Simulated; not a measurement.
# Mo2Pt: one candidate structure

Aim: relax Mo2Pt from this start, ThCu2 type (P6/mmm, No. 191), and see where it ends.

Program: an electronic-structure code. Level of theory: DFT PBE, scalar-relativistic, plane waves, PAW. These are calculated values, not measurements.

**1. The starting structure**

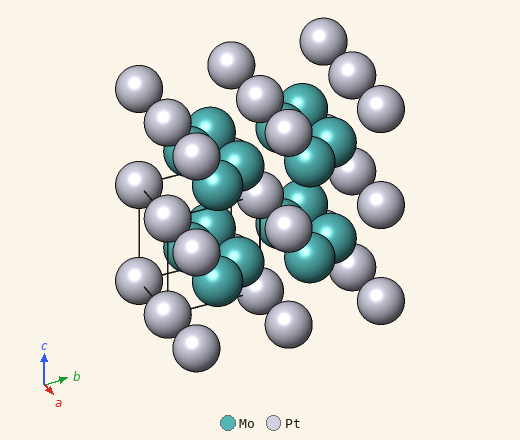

The starting structure, seen slightly off an axis (molybdenum teal, platinum light grey). 2×2×2 cells are drawn. Atoms on the faces are drawn again on the opposite ones.

Coordinates:

```
Mo Pt
1.0
     3.98754    0.00000    0.00000
    -1.99377    3.45331    0.00000
     0.00000    0.00000    3.14806
Mo Pt
2 1
Direct
  0.33333 0.66667 0.50000
  0.66667 0.33333 0.50000
  0.00000 0.00000 0.00000
```

**2. A first look at the start**

File input.yaml:

```yaml
crystal:
  lattice:
    - [3.9875371713, 0.0, 0.0]
    - [-1.9937685856, 3.4533084889, 0.0]
    - [0.0, 0.0, 3.148055978]
  atoms:
    - { symbol: Mo, position: [0.3333333333, 0.6666666667, 0.5] }
    - { symbol: Mo, position: [0.6666666667, 0.3333333333, 0.5] }
    - { symbol: Pt, position: [0.0, 0.0, 0.0] }
basis:
  ecutwfc: 420
kpoints:
  mp_grid: { grid: [6, 6, 6] }
hamiltonian:
  xc: pbe
scf:
  occupations: { method: gaussian, width: 0.1 }
  lower_state_search: "off"
output:
  forces: true
  stress: true
  eigenvalues: true
```

Command:

```console
> dft run input.yaml --threads 1 --pin off --max-ram 2560MiB --backend cpu --events-out ev --progress --plain --runs-dir out
```

The program printed, cut to the lines that bear on the results:

```text
[...]
SCF converged after 6 iterations
Free energy (F): -22433.211215 eV
[...]
E sigma→0 (E₀):  -22433.207005 eV
Entropy (-TS):   -0.008420 eV (-2.807 meV/atom)
Fermi energy:    23.595130 eV
[...]
--- Forces (eV/Å), atoms counted from 1 ---
  atom   1  Mo    -0.00000000     0.00000000     0.00000000
  atom   2  Mo     0.00000000    -0.00000000     0.00000000
  atom   3  Pt     0.00000000     0.00000000     0.00000000
[...]
--- Stress (GPa, compression-positive) ---
       57.028526       0.000000       0.000000
        0.000000      57.028526       0.000000
        0.000000       0.000000      15.442167
  P = ⅓ Tr σ = 43.1664 GPa (431.664 kbar)
--- Band table (eV; the first three rows and the last of 28) ---
[...]
```

Run time: 3.5 s. Hardware: 1 thread of Intel Xeon Platinum 8259CL at 2.50GHz (Skylake/Cascade Lake), shared host; peak memory 0.36 GiB.

The probe gives pressure 43.2 GPa, largest force 0.00 eV/Å, gap on this mesh none (metal). With stress or forces this large, a rough relaxation on a coarse mesh goes ahead of the careful one.

**3. A loose first relaxation**

input.yaml: that of step 2 with these lines changed.

```diff
@@ -22 +22,6 @@
   eigenvalues: true
+relax:
+  adjacent_minimum: "off"
+  f_tol: 0.04
+  max_steps: 70
+  cell: { stress_tol: 0.4 }
```

Command:

```console
> dft run input.yaml --threads 1 --pin off --max-ram 2560MiB --backend cpu --events-out ev --progress --plain --runs-dir out
```

The program printed:

```text
Warning: RAYON_NUM_THREADS=1 ignored (pool sized by the plan → 1); use --threads N
Engine: dft, x86_64-unknown-linux-gnu
Pseudopotentials: kind: paw
Pseudopotential: Mo, paw, valence charge 14, recommended cutoff 420 eV (normal), Mo.paw
Pseudopotential: Pt, paw, valence charge 18, recommended cutoff 420 eV (normal), Pt.paw
Functional definition: PBE
  parameter kappa = 0.804
  parameter beta = 0.06672455060314922
  exchange = pbe_x(kappa = kappa, mu = beta*pi^2/3)
  correlation = pbe_c(beta = beta)
Crystal: 3 atoms, lattice volume = 43.349 Å³
Basis set: ecut = 420 eV, 887 PW (Γ), exchange–correlation on 54×54×48 points (8 copies of the dense FFT grid, shifted against one another)
Bands: 28, of which v1, the nominal top of the filled ones, is band 23 counted from 1 (22 counted from 0)
Symmetry: 24 space group operations
Space group: P6/mmm (ITA 191), of the structure as read, at distance tolerance 3.5e-5 Å
k-points: 28 of 216
Non-local potential: Mo, projectors of the file, l = 0: 3, l = 1: 2, l = 2: 2, l = 3: 1
Non-local potential: Pt, projectors of the file, l = 0: 3, l = 1: 2, l = 2: 2, l = 3: 1
PAW form: soft (Blöchl's): semilocal exchange-correlation on the pseudo side does not see the compensation charge
PAW one-centre angular grid: Mo, 590 points (default); XC on 64 Gauss nodes
PAW one-centre angular grid: Pt, 590 points (default); XC on 64 Gauss nodes
Initial density: superposition of atomic densities (neutral atoms: chi_scale 0, normalization atom), corrected by the library's trained network
Initial wavefunctions: pseudopotential atomic-orbital guess
Functional: x = pbe(κ = 0.804, μ = 0.2195149727645171), c = pbe(β = 0.06672455060314922)
SCF iter   1: F=—  HF=-22433.209268 eV  |F-HF|=—  |Δ(HF+E_count)|=         —  Δρ=1.08e-2  dr2=1.67e-2  ethr=1.77e-3  ⟨swp⟩=5.1  Hψ=2907  notcnv=0
preconditioner: auto → Kerker (q_TF=auto, 2.755 Å⁻¹)  [metal: Δε(μ)=0.022 eV  Ē_g=5.878 eV  σ=0.100 eV  W_gap=0.12  n_scr=20 (ndim 8)  ℏωp=26.5 eV  f_vac=0.000  D(μ)=1.79/eV (n_scr^D=20)]
SCF iter   2: F=—  HF=-22433.210683 eV  |F-HF|=—  |Δ(HF+E_count)|=   1.42e-3  Δρ=5.63e-3  dr2=4.52e-3  ethr=3.64e-5  ⟨swp⟩=1.9  Hψ=1102  notcnv=0
SCF iter   3: F=—  HF=-22433.211185 eV  |F-HF|=—  |Δ(HF+E_count)|=   5.02e-4  Δρ=6.27e-4  dr2=7.59e-5  ethr=9.83e-6  ⟨swp⟩=2.1  Hψ=1227  notcnv=0
SCF iter   4: F=—  HF=-22433.211215 eV  |F-HF|=—  |Δ(HF+E_count)|=   2.94e-5  Δρ=8.43e-5  dr2=2.58e-6  ethr=1.65e-7  ⟨swp⟩=2.0  Hψ=1048  notcnv=0
SCF iter   5: F=—  HF=-22433.211215 eV  |F-HF|=—  |Δ(HF+E_count)|=   1.62e-8  Δρ=2.05e-5  dr2=2.06e-7  ethr=5.60e-9  ⟨swp⟩=2.0  Hψ=1063  notcnv=0
SCF iter   6: F=-22433.211215 eV  HF=-22433.211215 eV  |F-HF|=3.92e-9  |Δ(HF+E_count)|=   3.05e-8  Δρ=4.25e-6  dr2=9.60e-9  ethr=2.17e-10  ⟨swp⟩=5.9  Hψ=2711  notcnv=0
SCF 1 converged in 6 iterations: F = -22433.211215 eV  dr2 = 9.60e-9
relax step   1: F+E_penalty+E_count = -22433.21121452 eV  Δ(F+E_penalty+E_count) = +0.000e0 eV  max|allowed force component| = 2.837e-16 eV/Å  Δτ_max = 0.0000 Å  P = +43.166 GPa  Ω = 43.349 Å³  (6 SCF iters, dr2 threshold 1.00e-7 eV, accepted)
Crystal: 3 atoms, lattice volume = 48.342 Å³
Basis set: ecut = 420 eV, 953 PW (Γ), exchange–correlation on 54×54×48 points (8 copies of the dense FFT grid, shifted against one another)
Initial density: handed on by an earlier stage of this run
Initial wavefunctions: those handed on with the density
iter 1 solved again at ethr=7.04e-4 eV; its pass at ethr=3.10e-3 eV (dr2=3.24e-1 eV) is discarded
SCF iter   1: F=—  HF=-22434.155565 eV  |F-HF|=—  |Δ(HF+E_count)|=         —  Δρ=1.79e-2  dr2=3.25e-1  ethr=7.04e-4  ⟨swp⟩=1.0  Hψ=4351  notcnv=0
preconditioner: auto → Kerker (q_TF=auto, 2.706 Å⁻¹)  [metal: Δε(μ)=0.052 eV  Ē_g=5.243 eV  σ=0.100 eV  W_gap=0.28  n_scr=20 (ndim 8)  ℏωp=25.0 eV  f_vac=0.000  D(μ)=1.21/eV (n_scr^D=8)]
SCF iter   2: F=—  HF=-22434.121301 eV  |F-HF|=—  |Δ(HF+E_count)|=   3.43e-2  Δρ=8.77e-3  dr2=8.03e-2  ethr=7.04e-4  ⟨swp⟩=1.2  Hψ=794  notcnv=0
SCF iter   3: F=—  HF=-22434.108283 eV  |F-HF|=—  |Δ(HF+E_count)|=   1.30e-2  Δρ=1.37e-3  dr2=1.21e-3  ethr=1.74e-4  ⟨swp⟩=1.9  Hψ=855  notcnv=0
SCF iter   4: F=—  HF=-22434.107877 eV  |F-HF|=—  |Δ(HF+E_count)|=   4.06e-4  Δρ=2.82e-4  dr2=4.68e-5  ethr=2.64e-6  ⟨swp⟩=2.2  Hψ=1509  notcnv=0
SCF iter   5: F=—  HF=-22434.107863 eV  |F-HF|=—  |Δ(HF+E_count)|=   1.41e-5  Δρ=5.26e-5  dr2=1.33e-6  ethr=1.02e-7  ⟨swp⟩=2.0  Hψ=940  notcnv=0
SCF iter   6: F=-22434.107863 eV  HF=-22434.107863 eV  |F-HF|=4.02e-8  |Δ(HF+E_count)|=   2.52e-8  Δρ=1.19e-5  dr2=7.59e-8  ethr=6.52e-10  ⟨swp⟩=5.6  Hψ=3018  notcnv=0
SCF 2 converged in 6 iterations: F = -22434.107863 eV  dr2 = 7.59e-8
relax step   2: F+E_penalty+E_count = -22434.10786297 eV  Δ(F+E_penalty+E_count) = -8.966e-1 eV  max|allowed force component| = 1.480e-16 eV/Å  Δτ_max = 0.0000 Å  P = +5.879 GPa  Ω = 48.342 Å³  energy of the carried Pulay correction = -1.963e-3 eV  (6 SCF iters, dr2 threshold 3.00e-7 eV, accepted)
Crystal: 3 atoms, lattice volume = 48.269 Å³
Basis set: ecut = 420 eV, 941 PW (Γ), exchange–correlation on 54×54×48 points (8 copies of the dense FFT grid, shifted against one another)
iter 1 solved again at ethr=2.17e-4 eV; its pass at ethr=3.10e-3 eV (dr2=9.97e-2 eV) is discarded
SCF iter   1: F=—  HF=-22434.396941 eV  |F-HF|=—  |Δ(HF+E_count)|=         —  Δρ=1.36e-2  dr2=9.87e-2  ethr=2.17e-4  ⟨swp⟩=1.0  Hψ=4226  notcnv=0
preconditioner: auto → Kerker (q_TF=auto, 2.706 Å⁻¹)  [metal: Δε(μ)=0.009 eV  Ē_g=5.045 eV  σ=0.100 eV  W_gap=0.05  n_scr=20 (ndim 8)  ℏωp=25.1 eV  f_vac=0.000  D(μ)=2.33/eV (n_scr^D=26)]
SCF iter   2: F=—  HF=-22434.386776 eV  |F-HF|=—  |Δ(HF+E_count)|=   1.02e-2  Δρ=6.51e-3  dr2=2.22e-2  ethr=2.14e-4  ⟨swp⟩=1.0  Hψ=784  notcnv=0
SCF iter   3: F=—  HF=-22434.383456 eV  |F-HF|=—  |Δ(HF+E_count)|=   3.32e-3  Δρ=1.17e-3  dr2=8.61e-4  ethr=4.83e-5  ⟨swp⟩=1.6  Hψ=833  notcnv=0
SCF iter   4: F=—  HF=-22434.383277 eV  |F-HF|=—  |Δ(HF+E_count)|=   1.78e-4  Δρ=2.73e-4  dr2=3.14e-5  ethr=1.87e-6  ⟨swp⟩=2.3  Hψ=1102  notcnv=0
SCF iter   5: F=—  HF=-22434.383261 eV  |F-HF|=—  |Δ(HF+E_count)|=   1.61e-5  Δρ=5.47e-5  dr2=1.63e-6  ethr=6.83e-8  ⟨swp⟩=2.1  Hψ=1091  notcnv=0
SCF iter   6: F=-22434.383261 eV  HF=-22434.383261 eV  |F-HF|=2.15e-8  |Δ(HF+E_count)|=   1.96e-7  Δρ=1.38e-5  dr2=8.51e-8  ethr=6.52e-10  ⟨swp⟩=5.2  Hψ=2986  notcnv=0
SCF 3 converged in 6 iterations: F = -22434.383261 eV  dr2 = 8.51e-8
relax step   3: F+E_penalty+E_count = -22434.38326088 eV  Δ(F+E_penalty+E_count) = -2.754e-1 eV  max|allowed force component| = 1.480e-16 eV/Å  Δτ_max = 0.0000 Å  P = +1.455 GPa  Ω = 48.269 Å³  energy of the carried Pulay correction = -2.128e-3 eV  (6 SCF iters, dr2 threshold 3.00e-7 eV, accepted)
[... from here on, the SCF cycles and remarks between the steps are left out ...]
relax step   4: F+E_penalty+E_count = -22434.65089998 eV  Δ(F+E_penalty+E_count) = -2.676e-1 eV  max|allowed force component| = 1.789e-16 eV/Å  Δτ_max = 0.0000 Å  P = +0.891 GPa  Ω = 47.610 Å³  energy of the carried Pulay correction = -2.065e-3 eV  (6 SCF iters, dr2 threshold 3.00e-7 eV, accepted)
relax step   5: F+E_penalty+E_count = -22434.89409753 eV  Δ(F+E_penalty+E_count) = -2.432e-1 eV  max|allowed force component| = 1.419e-16 eV/Å  Δτ_max = 0.0000 Å  P = +3.009 GPa  Ω = 46.722 Å³  energy of the carried Pulay correction = -1.906e-3 eV  (6 SCF iters, dr2 threshold 3.00e-7 eV, accepted)
relax step   6: F+E_penalty+E_count = -22434.90118103 eV  Δ(F+E_penalty+E_count) = -7.084e-3 eV  max|allowed force component| = 5.551e-17 eV/Å  Δτ_max = 0.0000 Å  P = -2.796 GPa  Ω = 47.619 Å³  energy of the carried Pulay correction = -2.379e-3 eV  (6 SCF iters, dr2 threshold 3.00e-7 eV, accepted)
relax step   7: F+E_penalty+E_count = -22434.93360352 eV  Δ(F+E_penalty+E_count) = -3.242e-2 eV  max|allowed force component| = 7.401e-17 eV/Å  Δτ_max = 0.0000 Å  P = -0.398 GPa  Ω = 47.221 Å³  energy of the carried Pulay correction = -2.162e-3 eV  (6 SCF iters, dr2 threshold 3.00e-7 eV, accepted)
relax step   8: F+E_penalty+E_count = -22434.93397511 eV  Δ(F+E_penalty+E_count) = -3.716e-4 eV  max|allowed force component| = 6.168e-17 eV/Å  Δτ_max = 0.0000 Å  P = -0.085 GPa  Ω = 47.155 Å³  energy of the carried Pulay correction = -2.144e-3 eV  (6 SCF iters, dr2 threshold 3.00e-7 eV, accepted)
relax step   9: F+E_penalty+E_count = -22434.94749645 eV  Δ(F+E_penalty+E_count) = -1.352e-2 eV  max|allowed force component| = 6.785e-17 eV/Å  Δτ_max = 0.0000 Å  P = +0.540 GPa  Ω = 47.155 Å³  stress off target by 8.43e-1 GPa  SCF on the basis re-selected at this cell (its energy is not comparable with the rows above)  (6 SCF iters)
relax step  10: F+E_penalty+E_count = -22434.94784978 eV  Δ(F+E_penalty+E_count) = -3.533e-4 eV  max|allowed force component| = 1.850e-17 eV/Å  Δτ_max = 0.0000 Å  P = +0.024 GPa  Ω = 47.250 Å³  energy of the carried Pulay correction = -2.875e-5 eV  (6 SCF iters, dr2 threshold 3.00e-7 eV, accepted)
iter 1 solved again at ethr=3.26e-8 eV; its pass at ethr=3.10e-3 eV (dr2=1.50e-5 eV) is discarded
SCF iter   1: F=—  HF=-22434.947850 eV  |F-HF|=—  |Δ(HF+E_count)|=         —  Δρ=6.91e-6  dr2=4.01e-9  ethr=3.26e-8  ⟨swp⟩=3.0  Hψ=4773  notcnv=0
preconditioner: auto → none  [metal: Δε(μ)=0.012 eV  Ē_g=5.127 eV  σ=0.100 eV  W_gap=0.07  n_scr=8 (ndim 8)  ℏωp=25.3 eV  f_vac=0.000  D(μ)=4.17/eV (n_scr^D=56)]
SCF iter   2: F=—  HF=-22434.947882 eV  |F-HF|=—  |Δ(HF+E_count)|=   3.19e-5  Δρ=2.98e-6  dr2=6.44e-10  ethr=8.72e-12  ⟨swp⟩=2.8  Hψ=1499  notcnv=0
iter 3 did not close the SCF: its close was put off for the readings that it lacked (scf_convergence_deferred on its scf_iter line)
SCF iter   3: F=-22434.947882 eV  HF=-22434.947882 eV  |F-HF|=8.73e-11  |Δ(HF+E_count)|=  5.17e-10  Δρ=9.96e-7  dr2=5.83e-11  ethr=1.40e-12  ⟨swp⟩=2.1  Hψ=1317  notcnv=0
iter 4 did not close the SCF: its close was put off for the readings that it lacked (scf_convergence_deferred on its scf_iter line)
SCF iter   4: F=-22434.947882 eV  HF=-22434.947882 eV  |F-HF|=7.28e-12  |Δ(HF+E_count)|=  9.46e-11  Δρ=1.37e-7  dr2=2.00e-12  ethr=1.00e-12  ⟨swp⟩=1.0  Hψ=784  notcnv=0
iter 5 did not close the SCF: its close was put off for the readings that it lacked (scf_convergence_deferred on its scf_iter line)
SCF iter   5: F=-22434.947882 eV  HF=-22434.947882 eV  |F-HF|=3.64e-12  |Δ(HF+E_count)|=  3.64e-12  Δρ=2.19e-8  dr2=1.01e-13  ethr=1.00e-12  ⟨swp⟩=1.0  Hψ=784  notcnv=0
iter 6 did not close the SCF: its close was put off for the readings that it lacked (scf_convergence_deferred on its scf_iter line)
SCF iter   6: F=-22434.947882 eV  HF=-22434.947882 eV  |F-HF|=3.64e-12  |Δ(HF+E_count)|=  3.64e-12  Δρ=5.27e-9  dr2=1.24e-14  ethr=1.00e-12  ⟨swp⟩=1.0  Hψ=784  notcnv=0
SCF iter   7: F=-22434.947882 eV  HF=-22434.947882 eV  |F-HF|=0.00e0  |Δ(HF+E_count)|=  3.64e-12  Δρ=1.51e-9  dr2=7.26e-16  ethr=1.00e-12  ⟨swp⟩=1.0  Hψ=1680  notcnv=0
SCF 11 converged in 7 iterations: F = -22434.947882 eV  dr2 = 7.26e-16
relax step  11: F+E_penalty+E_count = -22434.94788230 eV  Δ(F+E_penalty+E_count) = -3.252e-5 eV  max|allowed force component| = 1.850e-17 eV/Å  Δτ_max = 0.0000 Å  P = +0.023 GPa  Ω = 47.250 Å³  stress off target by 5.02e-2 GPa  SCF on the basis re-selected at this cell (its energy is not comparable with the rows above)  (7 SCF iters)
basis re-selected at this cell: Δ(F+E_penalty+E_count) = -3.252e-5 eV, ΔP = -0.001 GPa vs the last step (what re-selecting the basis moved, of the pressure what is left beyond the Pulay correction that the steps carried, after the strain that the cell walked since its last selection, with what the two solves' SCF thresholds leave and, on support functions, any second-order correction that the steps lacked; it is no measure of the basis error at this ecutwfc). This SCF's stress stands 5.02e-2 GPa from its target on what of the cell is left free (relax.cell.stress_tol is 4.00e-1 GPa) and its largest allowed force component is 1.85e-17 eV/Å (relax.f_tol is 4.00e-2 eV/Å): within both
SCF converged after 7 iterations
Free energy (F): -22434.947882 eV
Harris-Foulkes:  -22434.947882 eV  (|F-HF|=0.00e0)
Internal energy: -22434.927027 eV  (E = F + TS)
E sigma→0 (E₀):  -22434.937455 eV
Entropy (-TS):   -0.020856 eV (-6.952 meV/atom)
Fermi energy:    21.297845 eV
--- Per-component energies (eV) ---
  E_band       = -267.326322
  E_kinetic    = 1520.506414
  E_local      = -3197.500460  (includes V_loc(G=0)·N_el)
  E_nonlocal   = 485.659508
  E_hartree    = 1131.200626
  E_xc         = -629.178938
  E_vxc        = -761.428056  (∫ρ·V_xc dr)
  E_paw        = -15856.731363  (= ΣΔE_a)
  E_vpaw       = -576.965255  (= ΣTr[D̂ρ^β])
  E_aug_tail   = 0.000276  (compensation charges beyond the density's cutoff)
  E_ewald      = -5888.883090
  E_smearing   = -0.020856  (= −TS)
  E_closure    = -0.000000  (closes the sum)
  Σ components = -22434.947882   (vs F -22434.947882, Δ=0.00e0)
--- Forces (eV/Å), atoms counted from 1 ---
  atom   1  Mo     0.00000000     0.00000000     0.00000000
  atom   2  Mo     0.00000000    -0.00000000     0.00000000
  atom   3  Pt     0.00000000     0.00000000     0.00000000
  max |Σ_I F_I| component: 5.55e-17 eV/Å
--- Stress (GPa, compression-positive) ---
        0.050191       0.000000       0.000000
        0.000000       0.050191       0.000000
        0.000000       0.000000      -0.032662
  P = ⅓ Tr σ = 0.0226 GPa (0.226 kbar)
--- Band table (eV; the first three rows and the last of 28) ---
  k-point 0: bands = ["-77.5793", "-39.6001", "-39.3102", "-31.7400", "-31.7400", "-31.6796", "-13.9987", "-13.9987", "-13.2001", "-13.0455", "-13.0455", "-12.9935", "12.8977", "15.2516", "17.3582", "17.3582", "18.4392", "18.9381", "18.9381", "19.0492", "19.2216", "19.2216", "20.5731", "20.5731", "22.3119", "22.3119", "24.7444", "24.7444"]
  k-point 1: bands = ["-77.5750", "-39.5662", "-39.2781", "-31.7660", "-31.7315", "-31.7315", "-13.9620", "-13.9620", "-13.4922", "-13.2578", "-13.0197", "-13.0197", "13.7244", "16.0876", "16.9980", "16.9980", "17.4946", "17.4946", "19.2858", "20.3653", "20.3653", "20.3874", "20.6837", "20.6837", "21.8887", "21.8887", "23.9657", "23.9657"]
  k-point 2: bands = ["-77.5664", "-39.4976", "-39.2134", "-31.9363", "-31.7144", "-31.7144", "-14.0488", "-13.8879", "-13.8879", "-13.7646", "-12.9677", "-12.9677", "15.6542", "16.1957", "16.1957", "16.2371", "16.2371", "17.6986", "20.6464", "20.6464", "20.9718", "20.9718", "21.4391", "21.5157", "21.5157", "23.3981", "23.3981", "23.8105"]
  k-point 27: bands = ["-77.5621", "-39.3230", "-39.3230", "-32.0220", "-31.7065", "-31.7065", "-14.1601", "-14.1601", "-13.9670", "-13.3998", "-13.3998", "-12.8063", "15.3099", "16.0770", "16.0770", "17.9065", "17.9065", "18.2104", "18.4539", "18.4539", "20.1881", "20.1881", "21.2425", "22.0237", "23.8957", "25.3856", "25.3856", "25.5443"]
--- Relaxed structure (9 steps of the walk, 9 accepted, 2 SCFs on fresh bases) ---
  F+E_penalty+E_count = -22434.94788230 eV   max|allowed force component| = 1.850e-17 eV/Å   (the final SCF, on the basis selected at the relaxed cell)
  cell:  # Å, volume = 47.2504 Å³
    - [4.503774083434235, -3.260470924185665e-11, 0.0]
    - [-2.2518870416888808, 3.9003827691763258, 0.0]
    - [0.0, 0.0, 2.68980813242435]
  atoms:
    - { symbol: Mo, position: [0.33333333333333337, 0.6666666666666666, 0.5] }
    - { symbol: Mo, position: [0.6666666666666666, 0.33333333333333326, 0.5] }
    - { symbol: Pt, position: [-1.6210664137586e-34, 3.098365186910069e-35, 0.0] }
```

Wall time 34 s (1 thread of Intel Xeon Platinum 8259CL at 2.50GHz (Skylake/Cascade Lake), shared host); peak memory 0.41 GiB.

Step by step:

```csv
step,E - E(step 1) (eV/cell),largest force component (eV/Å),pressure (GPa),volume (Å³)
1,0.0000,0.0000,43.17,43.35
2,-0.8966,0.0000,5.88,48.34
3,-1.1720,0.0000,1.46,48.27
4,-1.4397,0.0000,0.89,47.61
5,-1.6829,0.0000,3.01,46.72
6,-1.6900,0.0000,-2.80,47.62
7,-1.7224,0.0000,-0.40,47.22
8,-1.7228,0.0000,-0.09,47.16
9,-1.7363,0.0000,0.54,47.16
10,-1.7366,0.0000,0.02,47.25
11,-1.7367,0.0000,0.02,47.25
```

Step 1 is the start. Steps 9, 11 each repeat the geometry before them on a plane-wave basis chosen anew, so the energy can jump there without any move.

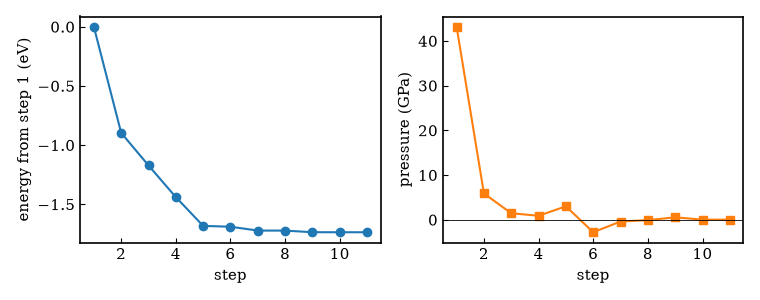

Energy and pressure along the relaxation.

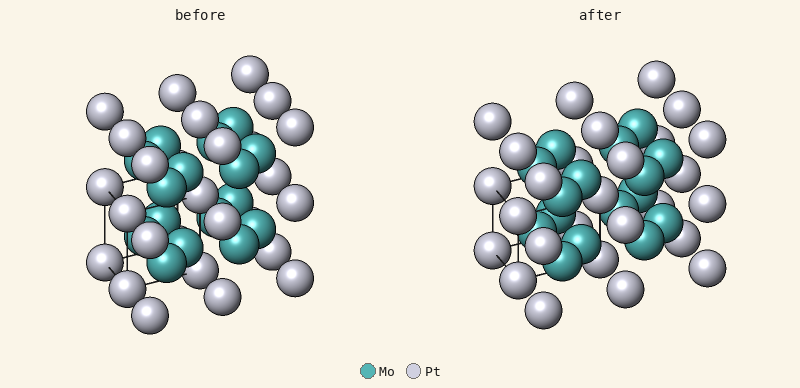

The structure before (left) and after (right) the relaxation, drawn at the same scale.

|  | before | after | change |
| --- | --- | --- | --- |
| a (Å) | 3.988 | 4.504 | +12.9 % |
| b (Å) | 3.988 | 4.504 | +12.9 % |
| c (Å) | 3.148 | 2.690 | -14.6 % |
| volume (Å³/atom) | 14.45 | 15.75 | +9.0 % |
| shortest distance (Å) | 2.302 | 2.600 | +12.9 % |
| space group (0.01 Å) | P6/mmm | P6/mmm | same |

The run keeps the 24 symmetry operations of the start, so it could not have lowered the symmetry.

(Continued in part 2 of 2.)
